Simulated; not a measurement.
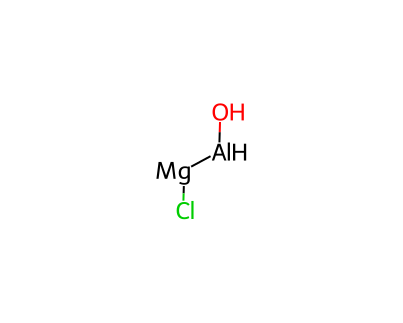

A structural formula.

**Write the SMILES.**

[OH][AlH][Mg][Cl]

**What is the molecular formula?**

AlClH2MgO.

**An optimisation with PBE0-D4/def2-TZVP gave a structure of which point group?**

Cs. Other conformers may differ.

The parts below concern this one geometry. Atoms keep their numbers from picture to picture. The computed structure is the end point of a PBE0-D4/def2-TZVP optimisation. No frequency run is at hand to confirm it as a minimum.

Shape

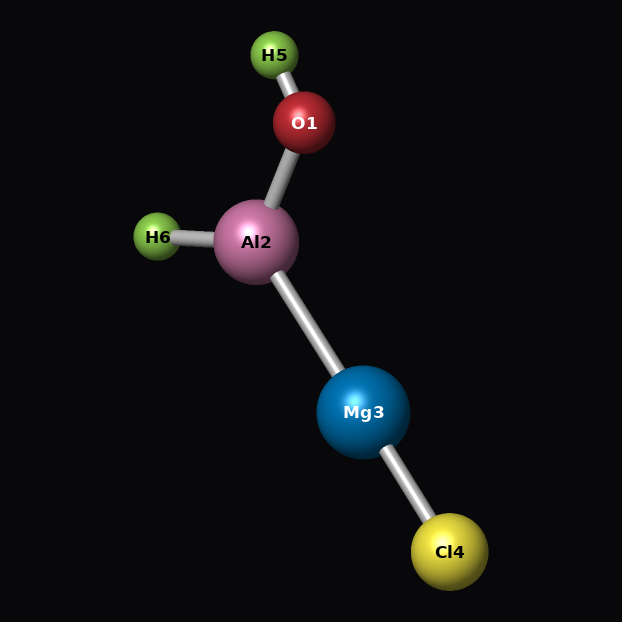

No frequency run is at hand to confirm it as a minimum.

Give the bond lengths.

| bond | length (Å) |
| --- | --- |
| O1–Al2 | 1.707 |
| O1–H5 | 0.957 |
| Al2–Mg3 | 2.699 |
| Al2–H6 | 1.600 |
| Mg3–Cl4 | 2.198 |

Electronic properties

No frequency run is at hand to confirm it as a minimum. Properties computed with RKS PBE0-D4/def2-TZVPP.

**Estimate the HOMO energy (Kohn–Sham orbital).**

−6.92 eV.

**Estimate the HOMO–LUMO gap.**

4.90 eV.

Charges

The questions are on Mulliken charges. No frequency run is at hand to confirm it as a minimum. Method: RKS PBE0-D4/def2-TZVP.

**Which atom carries the highest charge (most positive or least negative)?**

Al2 (0.42 e).

**And the lowest?**

O1 (−0.55 e).

Give the Mulliken charges atom by atom.

| atom | value (e) |
| --- | --- |
| O1 | −0.55 |
| Al2 | 0.42 |
| Mg3 | 0.39 |
| Cl4 | −0.46 |
| H5 | 0.31 |
| H6 | −0.11 |

Dipole moment

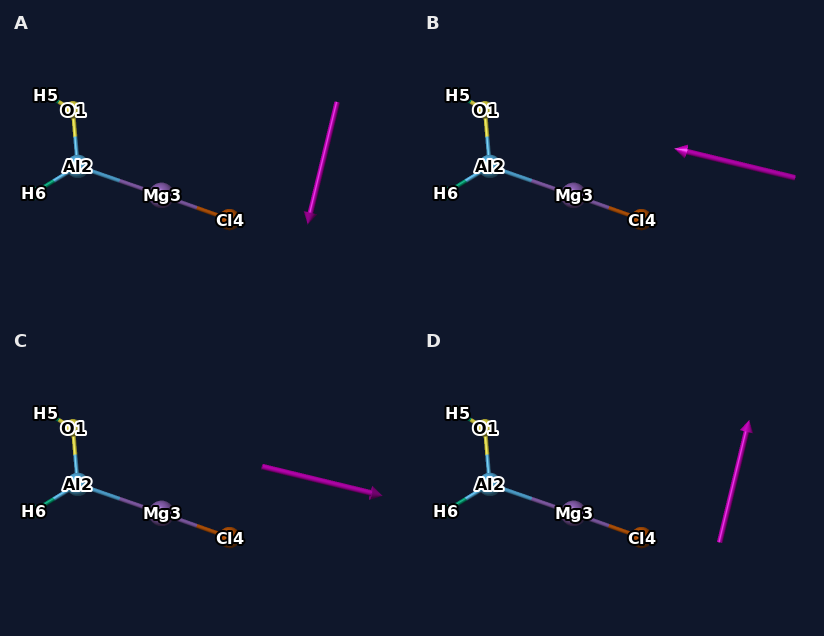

The same molecule four times, each with an arrow. No frequency run is at hand to confirm it as a minimum. Properties computed with RKS PBE0-D4/def2-TZVP.

**Which arrow points along the dipole moment, from the negative to the positive end?**

B. The dipole moment is 3.14 D; it points from the side of Cl4 to the side of H5 (the outermost atoms at the two ends).

Mulliken values depend strongly on the basis set and can even reverse the polarity of a bond.

Wall time of the runs with 6 atoms in the input: PBE0-D4/def2-TZVPP, 3.1 s; PBE0-D4/def2-TZVP relaxation, 56 s. They ran on 2 threads of Arm Neoverse V1. Launch command: `dft run in.yaml --threads 2 --pin off --events-out ev --progress --plain --max-ram 4352MiB`. This isn't a like-for-like benchmark. The hosts were shared, so the times are rough. The program was a development build.
